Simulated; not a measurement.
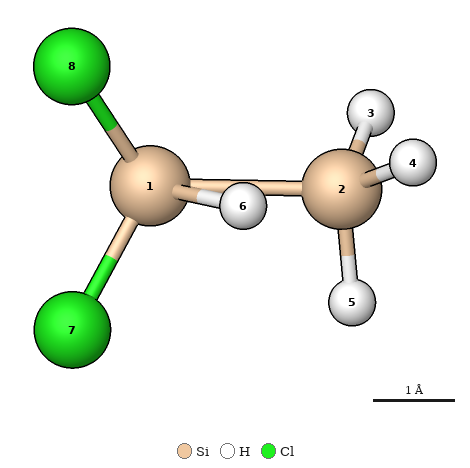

The input geometry (ball-and-stick view, seen at a tilt; atoms are numbered from 1 in the order of the input). Bond lengths as drawn: Cl–Si 2.08 Å, H–Si 1.47 to 1.67 Å and Si–Si 2.39 Å.

## Run report: Si2H4Cl2, molecular dynamics (part 1 of 4)

The run: molecular dynamics of Si2H4Cl2. Method and program: RKS BHLYP/def2-SVP.

It belongs to a series of runs on one base structure; here: dynamics from the highest image of the converged band. Figures and captions count atoms from 1; the log counts them from 0 in places.

What the program printed:
```
Engine: dft, aarch64-unknown-linux-gnu
Functional definition: BHLYP
  parameter a = 0.5
  exchange = (1 - a)*b88_x + a*exact_x
  correlation = lyp_c
913 factors; integrals over basis functions are off by at most 5.9e-4 eV
mean field evaluation 1: about -40852.2773 eV, gradient 1.4e1 eV
mean field evaluation 2: about -40852.5328 eV, gradient 1.1e1 eV
mean field evaluation 4: about -40852.8646 eV, gradient 3.0e-1 eV
mean field evaluation 8: about -40852.8662 eV, gradient 5.1e-3 eV
mean field -40852.86624415 eV, -1501.3151434053 hartree, gradient 2.8e-5 eV, S^2 0.000000; 0 other end points of the search recorded, 0 dependent functions left out
the calculation of the forces begins
reference -40852.86642153 eV, -1501.3151499238 hartree; 33, 33 occupied and 59, 59 virtual orbitals, 913 factors
md step     0: t =     0.00 fs  T =   100.0 K  F+E_penalty+E_count = -40852.86624415 eV  E_kin = 0.077556 eV  conserved = -40852.78868815 eV  (23 SCF iters)
these checks for a lower state are left out or cut short: starts, cluster_reference, orbital_swaps, neighbouring_geometries, increment
913 factors; integrals over basis functions are off by at most 6.0e-4 eV
mean field evaluation 16: about -40852.8642 eV, gradient 3.4e-1 eV
mean field -40852.86568740 eV, -1501.3151229449 hartree, gradient 1.7e-5 eV, S^2 0.000000; 0 other end points of the search recorded, 0 dependent functions left out
the calculation of the forces begins
reference -40852.86586464 eV, -1501.3151294585 hartree; 33, 33 occupied and 59, 59 virtual orbitals, 913 factors
md step     1: t =     0.50 fs  T =    99.3 K  F+E_penalty+E_count = -40852.86568740 eV  E_kin = 0.077003 eV  conserved = -40852.78868485 eV  (22 SCF iters)
[... from here on the SCF iterations and repeated set-up lines of each step are left out, up to the last step ...]
md step     2: t =     1.00 fs  T =    97.2 K  F+E_penalty+E_count = -40852.86407536 eV  E_kin = 0.075399 eV  conserved = -40852.78867683 eV  (24 SCF iters)
md step     3: t =     1.50 fs  T =    94.0 K  F+E_penalty+E_count = -40852.86153236 eV  E_kin = 0.072867 eV  conserved = -40852.78866502 eV  (24 SCF iters)
md step     4: t =     2.00 fs  T =    89.7 K  F+E_penalty+E_count = -40852.85824328 eV  E_kin = 0.069592 eV  conserved = -40852.78865082 eV  (22 SCF iters)
md step     5: t =     2.50 fs  T =    84.8 K  F+E_penalty+E_count = -40852.85443132 eV  E_kin = 0.065796 eV  conserved = -40852.78863580 eV  (22 SCF iters)
md step     6: t =     3.00 fs  T =    79.6 K  F+E_penalty+E_count = -40852.85033200 eV  E_kin = 0.061710 eV  conserved = -40852.78862179 eV  (22 SCF iters)
md step     7: t =     3.50 fs  T =    74.2 K  F+E_penalty+E_count = -40852.84616627 eV  E_kin = 0.057556 eV  conserved = -40852.78861010 eV  (22 SCF iters)
md step     8: t =     4.00 fs  T =    69.0 K  F+E_penalty+E_count = -40852.84211907 eV  E_kin = 0.053518 eV  conserved = -40852.78860156 eV  (22 SCF iters)
md step     9: t =     4.50 fs  T =    64.1 K  F+E_penalty+E_count = -40852.83832584 eV  E_kin = 0.049729 eV  conserved = -40852.78859639 eV  (22 SCF iters)
md step    10: t =     5.00 fs  T =    59.7 K  F+E_penalty+E_count = -40852.83486928 eV  E_kin = 0.046275 eV  conserved = -40852.78859424 eV  (23 SCF iters)
md step    11: t =     5.50 fs  T =    55.7 K  F+E_penalty+E_count = -40852.83178546 eV  E_kin = 0.043191 eV  conserved = -40852.78859406 eV  (22 SCF iters)
md step    12: t =     6.00 fs  T =    52.2 K  F+E_penalty+E_count = -40852.82907790 eV  E_kin = 0.040483 eV  conserved = -40852.78859487 eV  (22 SCF iters)
md step    13: t =     6.50 fs  T =    49.2 K  F+E_penalty+E_count = -40852.82673422 eV  E_kin = 0.038139 eV  conserved = -40852.78859562 eV  (22 SCF iters)
md step    14: t =     7.00 fs  T =    46.6 K  F+E_penalty+E_count = -40852.82474234 eV  E_kin = 0.036147 eV  conserved = -40852.78859558 eV  (22 SCF iters)
md step    15: t =     7.50 fs  T =    44.5 K  F+E_penalty+E_count = -40852.82310239 eV  E_kin = 0.034508 eV  conserved = -40852.78859440 eV  (23 SCF iters)
md step    16: t =     8.00 fs  T =    42.9 K  F+E_penalty+E_count = -40852.82183245 eV  E_kin = 0.033240 eV  conserved = -40852.78859216 eV  (22 SCF iters)
md step    17: t =     8.50 fs  T =    41.7 K  F+E_penalty+E_count = -40852.82096718 eV  E_kin = 0.032378 eV  conserved = -40852.78858907 eV  (22 SCF iters)
md step    18: t =     9.00 fs  T =    41.2 K  F+E_penalty+E_count = -40852.82055192 eV  E_kin = 0.031966 eV  conserved = -40852.78858629 eV  (23 SCF iters)
md step    19: t =     9.50 fs  T =    41.3 K  F+E_penalty+E_count = -40852.82063044 eV  E_kin = 0.032046 eV  conserved = -40852.78858437 eV  (22 SCF iters)
md step    20: t =    10.00 fs  T =    42.1 K  F+E_penalty+E_count = -40852.82123330 eV  E_kin = 0.032649 eV  conserved = -40852.78858407 eV  (24 SCF iters)
md step    21: t =    10.50 fs  T =    43.6 K  F+E_penalty+E_count = -40852.82236572 eV  E_kin = 0.033780 eV  conserved = -40852.78858597 eV  (23 SCF iters)
md step    22: t =    11.00 fs  T =    45.7 K  F+E_penalty+E_count = -40852.82399815 eV  E_kin = 0.035408 eV  conserved = -40852.78859042 eV  (22 SCF iters)
md step    23: t =    11.50 fs  T =    48.3 K  F+E_penalty+E_count = -40852.82606133 eV  E_kin = 0.037464 eV  conserved = -40852.78859764 eV  (22 SCF iters)
md step    24: t =    12.00 fs  T =    51.4 K  F+E_penalty+E_count = -40852.82844522 eV  E_kin = 0.039838 eV  conserved = -40852.78860685 eV  (22 SCF iters)
md step    25: t =    12.50 fs  T =    54.7 K  F+E_penalty+E_count = -40852.83100575 eV  E_kin = 0.042388 eV  conserved = -40852.78861762 eV  (22 SCF iters)
md step    26: t =    13.00 fs  T =    58.0 K  F+E_penalty+E_count = -40852.83357465 eV  E_kin = 0.044946 eV  conserved = -40852.78862899 eV  (23 SCF iters)
md step    27: t =    13.50 fs  T =    61.0 K  F+E_penalty+E_count = -40852.83597492 eV  E_kin = 0.047335 eV  conserved = -40852.78863983 eV  (22 SCF iters)
md step    28: t =    14.00 fs  T =    63.7 K  F+E_penalty+E_count = -40852.83803906 eV  E_kin = 0.049390 eV  conserved = -40852.78864894 eV  (23 SCF iters)
md step    29: t =    14.50 fs  T =    65.7 K  F+E_penalty+E_count = -40852.83962836 eV  E_kin = 0.050973 eV  conserved = -40852.78865541 eV  (22 SCF iters)
md step    30: t =    15.00 fs  T =    67.0 K  F+E_penalty+E_count = -40852.84064959 eV  E_kin = 0.051991 eV  conserved = -40852.78865813 eV  (22 SCF iters)
md step    31: t =    15.50 fs  T =    67.6 K  F+E_penalty+E_count = -40852.84106847 eV  E_kin = 0.052412 eV  conserved = -40852.78865666 eV  (22 SCF iters)
md step    32: t =    16.00 fs  T =    67.4 K  F+E_penalty+E_count = -40852.84091546 eV  E_kin = 0.052264 eV  conserved = -40852.78865124 eV  (23 SCF iters)
md step    33: t =    16.50 fs  T =    66.6 K  F+E_penalty+E_count = -40852.84028291 eV  E_kin = 0.051640 eV  conserved = -40852.78864260 eV  (22 SCF iters)
md step    34: t =    17.00 fs  T =    65.3 K  F+E_penalty+E_count = -40852.83931356 eV  E_kin = 0.050682 eV  conserved = -40852.78863183 eV  (22 SCF iters)
md step    35: t =    17.50 fs  T =    63.9 K  F+E_penalty+E_count = -40852.83818238 eV  E_kin = 0.049562 eV  conserved = -40852.78862049 eV  (23 SCF iters)
md step    36: t =    18.00 fs  T =    62.5 K  F+E_penalty+E_count = -40852.83707363 eV  E_kin = 0.048464 eV  conserved = -40852.78860994 eV  (22 SCF iters)
md step    37: t =    18.50 fs  T =    61.3 K  F+E_penalty+E_count = -40852.83615862 eV  E_kin = 0.047557 eV  conserved = -40852.78860135 eV  (22 SCF iters)
md step    38: t =    19.00 fs  T =    60.6 K  F+E_penalty+E_count = -40852.83557731 eV  E_kin = 0.046982 eV  conserved = -40852.78859545 eV  (23 SCF iters)
md step    39: t =    19.50 fs  T =    60.4 K  F+E_penalty+E_count = -40852.83542704 eV  E_kin = 0.046835 eV  conserved = -40852.78859241 eV  (23 SCF iters)
md step    40: t =    20.00 fs  T =    60.8 K  F+E_penalty+E_count = -40852.83575963 eV  E_kin = 0.047168 eV  conserved = -40852.78859187 eV  (23 SCF iters)
md step    41: t =    20.50 fs  T =    61.9 K  F+E_penalty+E_count = -40852.83658641 eV  E_kin = 0.047993 eV  conserved = -40852.78859337 eV  (22 SCF iters)
md step    42: t =    21.00 fs  T =    63.6 K  F+E_penalty+E_count = -40852.83788778 eV  E_kin = 0.049292 eV  conserved = -40852.78859592 eV  (23 SCF iters)
md step    43: t =    21.50 fs  T =    65.8 K  F+E_penalty+E_count = -40852.83962597 eV  E_kin = 0.051027 eV  conserved = -40852.78859859 eV  (23 SCF iters)
md step    44: t =    22.00 fs  T =    68.5 K  F+E_penalty+E_count = -40852.84175743 eV  E_kin = 0.053156 eV  conserved = -40852.78860137 eV  (22 SCF iters)
md step    45: t =    22.50 fs  T =    71.7 K  F+E_penalty+E_count = -40852.84424005 eV  E_kin = 0.055636 eV  conserved = -40852.78860368 eV  (23 SCF iters)
md step    46: t =    23.00 fs  T =    75.3 K  F+E_penalty+E_count = -40852.84703902 eV  E_kin = 0.058434 eV  conserved = -40852.78860548 eV  (22 SCF iters)
md step    47: t =    23.50 fs  T =    79.3 K  F+E_penalty+E_count = -40852.85012733 eV  E_kin = 0.061520 eV  conserved = -40852.78860691 eV  (24 SCF iters)
md step    48: t =    24.00 fs  T =    83.6 K  F+E_penalty+E_count = -40852.85348333 eV  E_kin = 0.064875 eV  conserved = -40852.78860827 eV  (24 SCF iters)
md step    49: t =    24.50 fs  T =    88.3 K  F+E_penalty+E_count = -40852.85708622 eV  E_kin = 0.068476 eV  conserved = -40852.78860980 eV  (23 SCF iters)
md step    50: t =    25.00 fs  T =    93.2 K  F+E_penalty+E_count = -40852.86091141 eV  E_kin = 0.072300 eV  conserved = -40852.78861176 eV  (23 SCF iters)
md step    51: t =    25.50 fs  T =    98.4 K  F+E_penalty+E_count = -40852.86492628 eV  E_kin = 0.076312 eV  conserved = -40852.78861430 eV  (23 SCF iters)
md step    52: t =    26.00 fs  T =   103.8 K  F+E_penalty+E_count = -40852.86908821 eV  E_kin = 0.080471 eV  conserved = -40852.78861738 eV  (23 SCF iters)
md step    53: t =    26.50 fs  T =   109.2 K  F+E_penalty+E_count = -40852.87334524 eV  E_kin = 0.084724 eV  conserved = -40852.78862076 eV  (23 SCF iters)
md step    54: t =    27.00 fs  T =   114.8 K  F+E_penalty+E_count = -40852.87764017 eV  E_kin = 0.089016 eV  conserved = -40852.78862400 eV  (23 SCF iters)
md step    55: t =    27.50 fs  T =   120.3 K  F+E_penalty+E_count = -40852.88191777 eV  E_kin = 0.093291 eV  conserved = -40852.78862649 eV  (23 SCF iters)
md step    56: t =    28.00 fs  T =   125.7 K  F+E_penalty+E_count = -40852.88613495 eV  E_kin = 0.097507 eV  conserved = -40852.78862751 eV  (23 SCF iters)
md step    57: t =    28.50 fs  T =   131.1 K  F+E_penalty+E_count = -40852.89027222 eV  E_kin = 0.101646 eV  conserved = -40852.78862622 eV  (22 SCF iters)
md step    58: t =    29.00 fs  T =   136.3 K  F+E_penalty+E_count = -40852.89434580 eV  E_kin = 0.105724 eV  conserved = -40852.78862225 eV  (22 SCF iters)
md step    59: t =    29.50 fs  T =   141.6 K  F+E_penalty+E_count = -40852.89841620 eV  E_kin = 0.109801 eV  conserved = -40852.78861527 eV  (22 SCF iters)
md step    60: t =    30.00 fs  T =   147.0 K  F+E_penalty+E_count = -40852.90259303 eV  E_kin = 0.113988 eV  conserved = -40852.78860538 eV  (22 SCF iters)
md step    61: t =    30.50 fs  T =   152.7 K  F+E_penalty+E_count = -40852.90703274 eV  E_kin = 0.118440 eV  conserved = -40852.78859322 eV  (22 SCF iters)
md step    62: t =    31.00 fs  T =   159.0 K  F+E_penalty+E_count = -40852.91192811 eV  E_kin = 0.123348 eV  conserved = -40852.78857989 eV  (23 SCF iters)
md step    63: t =    31.50 fs  T =   166.2 K  F+E_penalty+E_count = -40852.91749019 eV  E_kin = 0.128923 eV  conserved = -40852.78856711 eV  (24 SCF iters)
md step    64: t =    32.00 fs  T =   174.5 K  F+E_penalty+E_count = -40852.92392317 eV  E_kin = 0.135367 eV  conserved = -40852.78855658 eV  (23 SCF iters)
md step    65: t =    32.50 fs  T =   184.2 K  F+E_penalty+E_count = -40852.93139716 eV  E_kin = 0.142847 eV  conserved = -40852.78855000 eV  (23 SCF iters)
md step    66: t =    33.00 fs  T =   195.3 K  F+E_penalty+E_count = -40852.94002197 eV  E_kin = 0.151473 eV  conserved = -40852.78854871 eV  (23 SCF iters)
md step    67: t =    33.50 fs  T =   207.9 K  F+E_penalty+E_count = -40852.94982657 eV  E_kin = 0.161273 eV  conserved = -40852.78855349 eV  (23 SCF iters)
md step    68: t =    34.00 fs  T =   222.0 K  F+E_penalty+E_count = -40852.96074781 eV  E_kin = 0.172183 eV  conserved = -40852.78856449 eV  (24 SCF iters)
md step    69: t =    34.50 fs  T =   237.3 K  F+E_penalty+E_count = -40852.97262977 eV  E_kin = 0.184049 eV  conserved = -40852.78858123 eV  (23 SCF iters)
md step    70: t =    35.00 fs  T =   253.5 K  F+E_penalty+E_count = -40852.98523348 eV  E_kin = 0.196631 eV  conserved = -40852.78860240 eV  (23 SCF iters)
md step    71: t =    35.50 fs  T =   270.3 K  F+E_penalty+E_count = -40852.99825679 eV  E_kin = 0.209630 eV  conserved = -40852.78862665 eV  (24 SCF iters)
md step    72: t =    36.00 fs  T =   287.2 K  F+E_penalty+E_count = -40853.01135983 eV  E_kin = 0.222708 eV  conserved = -40852.78865188 eV  (25 SCF iters)
md step    73: t =    36.50 fs  T =   303.7 K  F+E_penalty+E_count = -40853.02419740 eV  E_kin = 0.235522 eV  conserved = -40852.78867580 eV  (25 SCF iters)
md step    74: t =    37.00 fs  T =   319.5 K  F+E_penalty+E_count = -40853.03645507 eV  E_kin = 0.247759 eV  conserved = -40852.78869594 eV  (25 SCF iters)
md step    75: t =    37.50 fs  T =   334.2 K  F+E_penalty+E_count = -40853.04788857 eV  E_kin = 0.259179 eV  conserved = -40852.78870952 eV  (25 SCF iters)
md step    76: t =    38.00 fs  T =   347.7 K  F+E_penalty+E_count = -40853.05836504 eV  E_kin = 0.269651 eV  conserved = -40852.78871381 eV  (25 SCF iters)
md step    77: t =    38.50 fs  T =   360.0 K  F+E_penalty+E_count = -40853.06790131 eV  E_kin = 0.279194 eV  conserved = -40852.78870719 eV  (24 SCF iters)
md step    78: t =    39.00 fs  T =   371.3 K  F+E_penalty+E_count = -40853.07668884 eV  E_kin = 0.288000 eV  conserved = -40852.78868856 eV  (24 SCF iters)
md step    79: t =    39.50 fs  T =   382.2 K  F+E_penalty+E_count = -40853.08509894 eV  E_kin = 0.296439 eV  conserved = -40852.78865957 eV  (23 SCF iters)
md step    80: t =    40.00 fs  T =   393.3 K  F+E_penalty+E_count = -40853.09365196 eV  E_kin = 0.305028 eV  conserved = -40852.78862406 eV  (23 SCF iters)
md step    81: t =    40.50 fs  T =   405.3 K  F+E_penalty+E_count = -40853.10294987 eV  E_kin = 0.314361 eV  conserved = -40852.78858932 eV  (23 SCF iters)
md step    82: t =    41.00 fs  T =   419.1 K  F+E_penalty+E_count = -40853.11357002 eV  E_kin = 0.325007 eV  conserved = -40852.78856305 eV  (23 SCF iters)
md step    83: t =    41.50 fs  T =   435.0 K  F+E_penalty+E_count = -40853.12594501 eV  E_kin = 0.337393 eV  conserved = -40852.78855226 eV  (23 SCF iters)
md step    84: t =    42.00 fs  T =   453.5 K  F+E_penalty+E_count = -40853.14025438 eV  E_kin = 0.351693 eV  conserved = -40852.78856117 eV  (23 SCF iters)
md step    85: t =    42.50 fs  T =   474.2 K  F+E_penalty+E_count = -40853.15636107 eV  E_kin = 0.367771 eV  conserved = -40852.78858986 eV  (24 SCF iters)
md step    86: t =    43.00 fs  T =   496.6 K  F+E_penalty+E_count = -40853.17381503 eV  E_kin = 0.385182 eV  conserved = -40852.78863344 eV  (24 SCF iters)
md step    87: t =    43.50 fs  T =   519.9 K  F+E_penalty+E_count = -40853.19192947 eV  E_kin = 0.403246 eV  conserved = -40852.78868357 eV  (24 SCF iters)
md step    88: t =    44.00 fs  T =   543.1 K  F+E_penalty+E_count = -40853.20991039 eV  E_kin = 0.421180 eV  conserved = -40852.78873060 eV  (24 SCF iters)
md step    89: t =    44.50 fs  T =   565.1 K  F+E_penalty+E_count = -40853.22700649 eV  E_kin = 0.438240 eV  conserved = -40852.78876606 eV  (24 SCF iters)
md step    90: t =    45.00 fs  T =   585.2 K  F+E_penalty+E_count = -40853.24264249 eV  E_kin = 0.453857 eV  conserved = -40852.78878500 eV  (24 SCF iters)
md step    91: t =    45.50 fs  T =   603.1 K  F+E_penalty+E_count = -40853.25650473 eV  E_kin = 0.467720 eV  conserved = -40852.78878463 eV  (24 SCF iters)
md step    92: t =    46.00 fs  T =   618.7 K  F+E_penalty+E_count = -40853.26857402 eV  E_kin = 0.479807 eV  conserved = -40852.78876733 eV  (24 SCF iters)
md step    93: t =    46.50 fs  T =   632.3 K  F+E_penalty+E_count = -40853.27909891 eV  E_kin = 0.490361 eV  conserved = -40852.78873745 eV  (24 SCF iters)
md step    94: t =    47.00 fs  T =   644.5 K  F+E_penalty+E_count = -40853.28853197 eV  E_kin = 0.499832 eV  conserved = -40852.78870012 eV  (24 SCF iters)
md step    95: t =    47.50 fs  T =   656.0 K  F+E_penalty+E_count = -40853.29744725 eV  E_kin = 0.508786 eV  conserved = -40852.78866126 eV  (24 SCF iters)
md step    96: t =    48.00 fs  T =   667.7 K  F+E_penalty+E_count = -40853.30645280 eV  E_kin = 0.517827 eV  conserved = -40852.78862534 eV  (24 SCF iters)
md step    97: t =    48.50 fs  T =   680.2 K  F+E_penalty+E_count = -40853.31611579 eV  E_kin = 0.527520 eV  conserved = -40852.78859605 eV  (23 SCF iters)
md step    98: t =    49.00 fs  T =   694.1 K  F+E_penalty+E_count = -40853.32690230 eV  E_kin = 0.538326 eV  conserved = -40852.78857599 eV  (23 SCF iters)
md step    99: t =    49.50 fs  T =   709.9 K  F+E_penalty+E_count = -40853.33913441 eV  E_kin = 0.550568 eV  conserved = -40852.78856682 eV  (23 SCF iters)
md step   100: t =    50.00 fs  T =   727.7 K  F+E_penalty+E_count = -40853.35296249 eV  E_kin = 0.564393 eV  conserved = -40852.78856939 eV  (23 SCF iters)
md step   101: t =    50.50 fs  T =   747.5 K  F+E_penalty+E_count = -40853.36835026 eV  E_kin = 0.579766 eV  conserved = -40852.78858392 eV  (23 SCF iters)
md step   102: t =    51.00 fs  T =   769.1 K  F+E_penalty+E_count = -40853.38507212 eV  E_kin = 0.596462 eV  conserved = -40852.78860993 eV  (23 SCF iters)
md step   103: t =    51.50 fs  T =   791.8 K  F+E_penalty+E_count = -40853.40272395 eV  E_kin = 0.614078 eV  conserved = -40852.78864575 eV  (22 SCF iters)
md step   104: t =    52.00 fs  T =   815.0 K  F+E_penalty+E_count = -40853.42075228 eV  E_kin = 0.632064 eV  conserved = -40852.78868855 eV  (24 SCF iters)
md step   105: t =    52.50 fs  T =   837.8 K  F+E_penalty+E_count = -40853.43850457 eV  E_kin = 0.649771 eV  conserved = -40852.78873310 eV  (23 SCF iters)
md step   106: t =    53.00 fs  T =   859.4 K  F+E_penalty+E_count = -40853.45530730 eV  E_kin = 0.666534 eV  conserved = -40852.78877336 eV  (24 SCF iters)
md step   107: t =    53.50 fs  T =   879.1 K  F+E_penalty+E_count = -40853.47056441 eV  E_kin = 0.681763 eV  conserved = -40852.78880148 eV  (24 SCF iters)
md step   108: t =    54.00 fs  T =   896.2 K  F+E_penalty+E_count = -40853.48387245 eV  E_kin = 0.695061 eV  conserved = -40852.78881145 eV  (23 SCF iters)
md step   109: t =    54.50 fs  T =   910.7 K  F+E_penalty+E_count = -40853.49512210 eV  E_kin = 0.706324 eV  conserved = -40852.78879804 eV  (24 SCF iters)
md step   110: t =    55.00 fs  T =   923.0 K  F+E_penalty+E_count = -40853.50456636 eV  E_kin = 0.715805 eV  conserved = -40852.78876124 eV  (24 SCF iters)
md step   111: t =    55.50 fs  T =   933.7 K  F+E_penalty+E_count = -40853.51281527 eV  E_kin = 0.724108 eV  conserved = -40852.78870697 eV  (23 SCF iters)
md step   112: t =    56.00 fs  T =   944.0 K  F+E_penalty+E_count = -40853.52073923 eV  E_kin = 0.732092 eV  conserved = -40852.78864696 eV  (23 SCF iters)
md step   113: t =    56.50 fs  T =   955.0 K  F+E_penalty+E_count = -40853.52928414 eV  E_kin = 0.740688 eV  conserved = -40852.78859650 eV  (24 SCF iters)
```

The BHLYP/def2-SVP dynamics run behind this (8 atoms in its input) took 6.6 min on 2 threads of Arm Neoverse V1, with a peak memory of 0.19 GiB. Launch command: `dft run input.yaml --threads 2 --pin off --max-ram 3072MiB --backend cpu --events-out ev --progress --plain --runs-dir out`. The host was shared, so the time is rough. The program was a development build.
